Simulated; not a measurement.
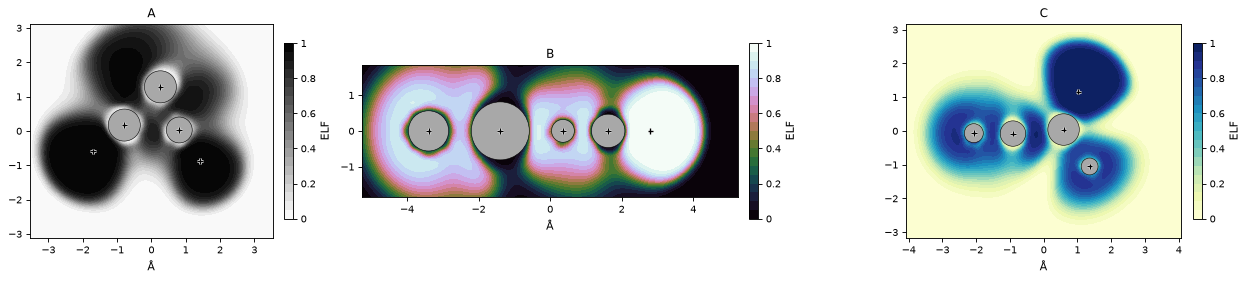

The electron localisation function of 3 systems, each on a plane through atoms (crosses mark nuclei in the plane; grey discs cover the cores).

Level of theory: isolated molecule in a Gaussian basis; Kohn-Sham density functional theory, functional PBE0.

System 1: CHBFO (SMILES O=[C]BF) (doublet), the molecular plane. Geometry: r2SCAN-D4/def2-SVP.

```yaml
atoms:
  - { symbol: C, position_ang: [0.7650, -0.5260, 0.9640] }
  - { symbol: B, position_ang: [-0.2273, -0.1808, -0.1135] }
  - { symbol: F, position_ang: [-0.0748, 0.9250, -0.8521] }
  - { symbol: O, position_ang: [1.4735, -0.8756, 1.8137] }
  - { symbol: H, position_ang: [-1.1415, -0.9537, -0.2549] }
```

System 2: AlBHNS (SMILES B=[N][Al+][S-]), a plane that holds the molecular axis. Geometry: r2SCAN-D4/def2-SVP.

```yaml
atoms:
  - { symbol: Al, position_ang: [0.0000, 0.0000, -1.3915] }
  - { symbol: B, position_ang: [0.0000, 0.0000, 1.6239] }
  - { symbol: N, position_ang: [0.0000, 0.0000, 0.3600] }
  - { symbol: S, position_ang: [0.0000, 0.0000, -3.3972] }
  - { symbol: H, position_ang: [0.0000, 0.0000, 2.8048] }
```

System 3: CH$_{2}$B$_{2}$, the molecular plane. Geometry: PBE0-D3(BJ)/def2-SVP.

| atom | x (Å) | y (Å) | z (Å) |
| --- | --- | --- | --- |
| C | -0.7178 | -0.7361 | -0.5168 |
| B | -0.4977 | -0.5736 | 0.8275 |
| B | 0.7525 | -0.3138 | -0.0202 |
| H | -1.0641 | -0.9057 | -1.5340 |
| H | 1.7939 | -0.0844 | -0.5602 |

**Match each panel to its system.**

Panel A is system 3, CH$_{2}$B$_{2}$: the plane holds C, B and H. C–B (1.37 Å): the ELF peaks at about 0.80 between the atoms: localised, covalent bonding. Panel B is system 2, AlBHNS: the plane holds Al, B, N, S and H. B–N (1.26 Å): the ELF peaks at about 0.90 between the atoms (a polar covalent bond). Panel C is system 1, CHBFO: the plane holds C, B, F, O and H. C–O (1.16 Å): the ELF peaks at about 0.85 between the atoms (a multiple bond).

Timing: 3 timed runs behind this (inputs of 5 atoms) needed 5.7 to 19 s of wall time each, on one thread of AMD EPYC (Zen 3). Launch command: `dft run input.yaml --threads 1 --pin off --max-ram 2610MiB --events-out events.jsonl --progress --plain --runs-dir runs`. The hosts were shared, and the program was a development build.
